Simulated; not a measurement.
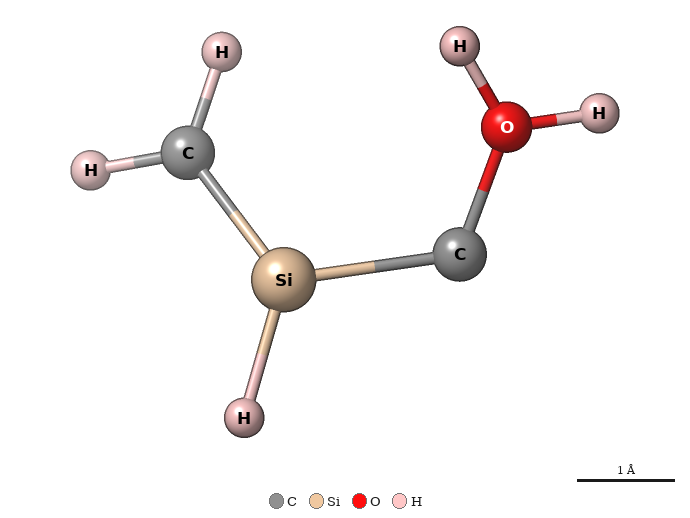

Depth is shown by fading: the farther an atom, the more it takes the colour of the background. The species has charge +1 and is a spin singlet. Computed geometry: PBE-D4/def2-SVP optimisation. No frequency run is at hand to confirm it as a minimum. Masses are those of the most abundant isotopes; constants are for the rigid equilibrium geometry.

Classify the rotor and give the rotational constants (cm⁻¹).

Answer. An asymmetric top (C1): A = 0.395, B = 0.128, C = 0.0992 cm⁻¹. Ray's parameter κ is −0.80, nearer the prolate limit.

The run behind this (9 atoms in its input) took 33 s of wall time on 2 threads of Intel Xeon Platinum 8259CL. The host was shared with other jobs. The program was a development build.
